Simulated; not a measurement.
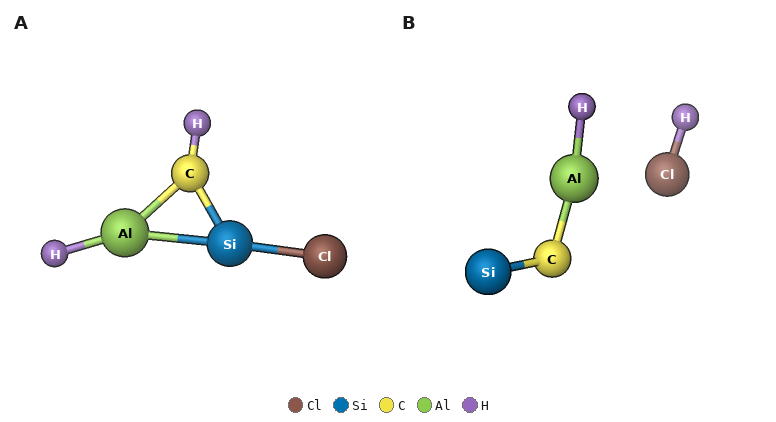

2 stationary structures of one formula. Geometries: PBE-D4/def2-SVP. Electronic energies: PBE-D4/def2-SVP, without zero-point energy. No frequency run is at hand to confirm each as a minimum.

Which structure is the most stable?

A is lowest (Cs); B lies 2.458 eV above it.

Cost: of two timed runs behind this (inputs of 6 atoms), the shorter needed 12 s of wall time and the longer 37 s, on 2 threads of Intel Xeon Platinum 8375C. The hosts were shared with other jobs. The program was a development build.
